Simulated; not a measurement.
# Stretching a chain: linear Tc chain

Runs of a linear Tc chain, by PBE; each point is a run of its own.

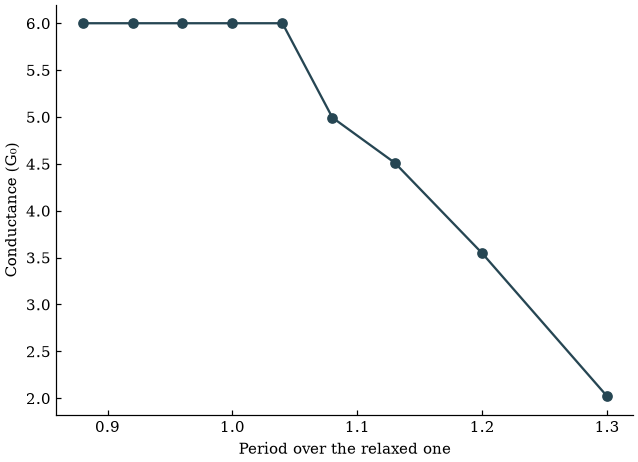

At the relaxed period the conductance is 6.00 G₀; squeezed to 0.88 of it the chain has 6.00 and drawn out to 1.30 it has 2.02. The sizes of the chain's magnetic moments add up to 0.0 μB a cell at 0.88 and 4.3 at 1.3. They change most between 1.04 and 1.08, from 0.0 to 2.0 μB, where the conductance goes from 6.00 to 4.99 G₀; runs started from other moments may change elsewhere. The atoms stay evenly spaced along the axis here, where a real chain might bend, pair up or break. The values count the open channels of a perfect chain, without contacts. Thermal smearing or an odd number of channels over both spins keeps some of them from being whole numbers.

Unless a measurement is named, the values are calculated.

Measured cost of this study's runs, whether or not they are used above (SCF and transmission, PBE, spin-polarised, Tc, 1 atom, cutoff 500 eV), all on 4 threads of Arm Neoverse V2, shared host:

| k-mesh | wall time |
| --- | --- |
| 1×1×42 | 23 s |
| 1×1×41 | 23 s |
| 1×1×39 | 20 s |
| 1×1×37 | 17 s |
| 1×1×36 | 19 s |
| 1×1×35 | 21 s |
| 1×1×33 | 21 s |
| 1×1×31 | 19 s |
| 1×1×29 | 15 s |
